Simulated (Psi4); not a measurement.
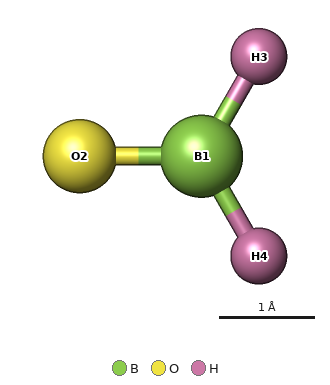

Fig. 1: The structure (ball-and-stick view, seen on its broad side; atoms are numbered from 1 in the order of the input). Bond lengths as drawn: B–H 1.21 Å and B–O 1.28 Å.

## Run report: BH2O, single-point calculation

The run: single-point calculation of BH2O, multiplicity 2, SMILES B[O]. Method and program: ZAPT2/6-311+G**, ROHF (Psi4 1.11).

The run did not end well. The geometry comes from this level: PBE0-D4/def2-TZVP.

The input (calc.dat)
```
memory 1.6 GB

molecule {
  0 2
  B     -0.001100    -0.010300    -0.015100
  O      1.025300    -0.340800     0.676900
  H     -1.052600    -0.587700     0.151600
  H      0.083900     0.878500    -0.833600
  units angstrom
  symmetry c1
  no_reorient
  no_com
}

set basis 6-311+G**
set reference rohf
set freeze_core true
set d_convergence 1e-05
set maxiter 80

energy_value, wavefunction = energy('zapt2', return_wfn=True)
print_variables()
```

Launch command:
```bash
psi4 -n 1 calc.dat calc.out
```

What the program printed
```
Psi4 1.11 release

   => Loading Basis Set <=

    Name: 6-311+G**
    Role: ORBITAL
    Keyword: BASIS

         ---------------------------------------------------------
                                   SCF
                             ROHF Reference
                        1 Threads,   1525 MiB Core
         ---------------------------------------------------------

  ==> Geometry <==

    Molecular point group: c1
    Full point group: C1

    Geometry (in Angstrom), charge = 0, multiplicity = 2:

       Center              X                  Y                   Z               Mass
    ------------   -----------------  -----------------  -----------------  -----------------
         B           -0.001100000000    -0.010300000000    -0.015100000000    11.009305360000
         O            1.025300000000    -0.340800000000     0.676900000000    15.994914619570
         H           -1.052600000000    -0.587700000000     0.151600000000     1.007825032230
         H            0.083900000000     0.878500000000    -0.833600000000     1.007825032230

  Running in c1 symmetry.

  Rotational constants: A =      7.56697  B =      0.63009  C =      0.58183 [cm^-1]
  Rotational constants: A = 226851.98950  B =  18889.47590  C =  17442.94168 [MHz]
  Nuclear repulsion =   25.066185915136668

  Charge       = 0
  Multiplicity = 2
  Electrons    = 15
  Nalpha       = 8
  Nbeta        = 7

  ==> Algorithm <==

  SCF Algorithm Type is PK.
  DIIS enabled.
  MOM disabled.
  Fractional occupation disabled.
  Guess Type is SAD.
  Energy threshold   = 1.00e-08
  Density threshold  = 1.00e-05
  Integral threshold = 1.00e-12

  ==> Primary Basis <==

  Basis Set: 6-311+G**
    Blend: 6-311+G**
    Number of shells: 28
    Number of basis functions: 56
    Number of Cartesian functions: 58
    Spherical Harmonics?: true
    Max angular momentum: 2

  ==> Integral Setup <==

  Using in-core PK algorithm.
   Calculation information:
      Number of atoms:                   4
      Number of AO shells:              28
      Number of primitives:             50
      Number of atomic orbitals:        58
      Number of basis functions:        56

      Integral cutoff                 1.00e-12
      Number of threads:                 1

  Performing in-core PK
  Using 2548812 doubles for integral storage.
  We computed 82585 shell quartets total.
  Whereas there are 82621 unique shell quartets.

  ==> DiskJK: Disk-Based J/K Matrices <==

    J tasked:                  Yes
    K tasked:                  Yes
    wK tasked:                  No
    Memory [MiB]:             1144
    Schwarz Cutoff:          1E-12

  Minimum eigenvalue in the overlap matrix is 1.6745132361E-03.
  Reciprocal condition number of the overlap matrix is 2.8108875027E-04.
    Using symmetric orthogonalization.

  ==> Pre-Iterations <==

  SCF Guess: Superposition of Atomic Densities via on-the-fly atomic UHF (no occupation information).

   -------------------------
    Irrep   Nso     Nmo
   -------------------------
     A         56      56
   -------------------------
    Total      56      56
   -------------------------

  ==> Iterations <==

                        Total Energy        Delta E     RMS |[F,P]|

   @ROHF iter SAD:   -99.66612932942296   -9.96661e+01   0.00000e+00
   @ROHF iter   1:  -100.55417256252092   -8.88043e-01   6.79731e-03 DIIS
   @ROHF iter   2:  -100.54290291548996    1.12696e-02   8.63399e-03 DIIS
   @ROHF iter   3:  -100.69498883867173   -1.52086e-01   1.33668e-03 DIIS
   @ROHF iter   4:  -100.71096680225664   -1.59780e-02   1.17773e-03 DIIS
   @ROHF iter   5:  -100.72190017423050   -1.09334e-02   4.42292e-04 DIIS
   @ROHF iter   6:  -100.72194339937364   -4.32251e-05   3.23135e-04 DIIS
   @ROHF iter   7:  -100.72307433636033   -1.13094e-03   2.23329e-05 DIIS
   @ROHF iter   8:  -100.72307708617535   -2.74982e-06   9.25480e-06 DIIS
   @ROHF iter   9:  -100.72307794029319   -8.54118e-07   2.11783e-06 DIIS
   @ROHF iter  10:  -100.72307796705108   -2.67579e-08   1.06890e-06 DIIS
   @ROHF iter  11:  -100.72307797465892   -7.60784e-09   1.80836e-07 DIIS
  Energy and wave function converged.

  ==> Post-Iterations <==

    Orbital Energies [Eh]
    ---------------------

    Doubly Occupied:

       1A    -20.635466     2A     -7.631848     3A     -1.360422
       4A     -0.720425     5A     -0.601011     6A     -0.578472
       7A     -0.544136

    Singly Occupied:

       8A     -0.253102

    Virtual:

       9A      0.058988    10A      0.065028    11A      0.075013
      12A      0.077713    13A      0.158348    14A      0.236924
      15A      0.263025    16A      0.282014    17A      0.290086
      18A      0.312996    19A      0.319718    20A      0.361184
      21A      0.493563    22A      0.543507    23A      0.543569
      24A      0.697474    25A      0.735050    26A      0.888264
      27A      0.947176    28A      1.096048    29A      1.151397
      30A      1.249801    31A      1.253568    32A      1.267719
      33A      1.353835    34A      1.586313    35A      1.654408
      36A      1.811878    37A      1.856487    38A      1.951057
      39A      2.158072    40A      2.247303    41A      2.258548
      42A      2.382530    43A      2.723784    44A      2.811348
      45A      2.929722    46A      2.972552    47A      3.185843
      48A      3.379634    49A      3.495672    50A      3.722723
      51A      3.881708    52A      5.464924    53A      5.482012
      54A      5.871370    55A     15.517909    56A     51.468618

    Final Occupation by Irrep:
              A
    DOCC [     7 ]
    SOCC [     1 ]
    NA   [     8 ]
    NB   [     7 ]

  @ROHF Final Energy:  -100.72307797465892

   => Energetics <=

    Nuclear Repulsion Energy =             25.0661859151366677
    One-Electron Energy =                -186.8150141292691728
    Two-Electron Energy =                  61.0257502394735738
    Total Energy =                       -100.7230779746589349

Computation Completed

Properties will be evaluated at   0.000000,   0.000000,   0.000000 [a0]

Properties computed using the SCF density matrix

 Multipole Moments:

 ------------------------------------------------------------------------------------
     Multipole            Electronic (a.u.)      Nuclear  (a.u.)        Total (a.u.)
 ------------------------------------------------------------------------------------

 L = 1.  Multiply by 2.5417464519 to convert [e a0] to [Debye]
 Dipole X            :        -13.9730881           13.6593184           -0.3137697
 Dipole Y            :          4.8008839           -4.6999378            0.1009461
 Dipole Z            :         -9.0132363            8.8017774           -0.2114590
 Magnitude           :                                                    0.3916075

 ------------------------------------------------------------------------------------

	total time  =          0 seconds =       0.00 minutes
 MINTS: Wrapper to libmints.

   Calculation information:
      Number of threads:                 1
      Number of atoms:                   4
      Number of AO shells:              28
      Number of SO shells:              28
      Number of primitives:             50
      Number of atomic orbitals:        58
      Number of basis functions:        56

      Number of irreps:                  1
      Integral cutoff                 1.00e-12
      Number of functions per irrep: [  56 ]

 OEINTS: Overlap, kinetic, potential, dipole, and quadrupole integrals
         stored in file 35.

      Computing two-electron integrals...done
      Computed 1218609 non-zero two-electron integrals.
        Stored in file 33.

         ---------------------------------------------------------
                          Configuration Interaction
                            (a 'D E T C I' module)

         ---------------------------------------------------------

Warning: iopen=0,opentype!=closed. Making iopen=1

   ==> Parameters <==

    EX LEVEL       =       11      H0 BLOCKSIZE  =        1
    VAL EX LEVEL   =        0      H0 GUESS SIZE =        1
    H0COUPLINGSIZE =        0      H0 COUPLING   =       NO
    MAXITER        =       24      NUM PRINT     =       20
    NUM ROOTS      =        1      ICORE         =        1
    PRINT LVL      =        1      FCI           =      YES
    R CONV         = 1.00e-04      MIXED         =      YES
    E CONV         = 1.00e-06      MIXED4        =      YES
    R4S            =       NO      REPL OTF      =       NO
    DIAG METHOD    =      SEM      FOLLOW ROOT   =        0
    PRECONDITIONER = DAVIDSON      UPDATE        = DAVIDSON
    S              =   0.5000      Ms0           =       NO
    GUESS VECTOR   =     UNIT      OPENTYPE      = HIGHSPIN
    COLLAPSE SIZE  =        1      HD AVG        = ORB_ENER
MPN options:
    MPN            =      YES      MPN SCHMIDT   =       NO
    ZAPTN          =      YES      MPN WIGNER    =      YES
    PERT Z         =   1.0000
    MAX NUM VECS   =        2      REF SYM       =     AUTO
    IOPEN        =      YES

    EX ALLOW       =  1  1  1  1  1  1  1  1  1  1  1
    STATE AVERAGE  =  0(1.00)

   ==> CI Orbital and Space information <==

   ------------------------------------
               Space    Total     A
   ------------------------------------
                 Nso       56    56
                 Nmo       56    56
               Ndocc        7     7
               Nsocc        1     1
   ------------------------------------
              CI Spaces
   ------------------------------------
        Dropped DOCC        2     2
              Active       54    54
        Dropped UOCC        0     0
   ------------------------------------

   ==> Setting up CI strings <==
```

What the run reported

```json
{"quantity": "outcome", "value": "stopped at the time limit"}
{"quantity": "hardware", "value": "1 thread of Intel Xeon (Granite Rapids), 64 GiB of memory available, shared host"}
{"quantity": "wall time", "value": "92 s"}
{"quantity": "peak memory", "value": "8.2 GiB"}
```

Settings chosen away from the usual ones: d_convergence set to 1e-05. The run was cut off by its time limit, so the output is incomplete.
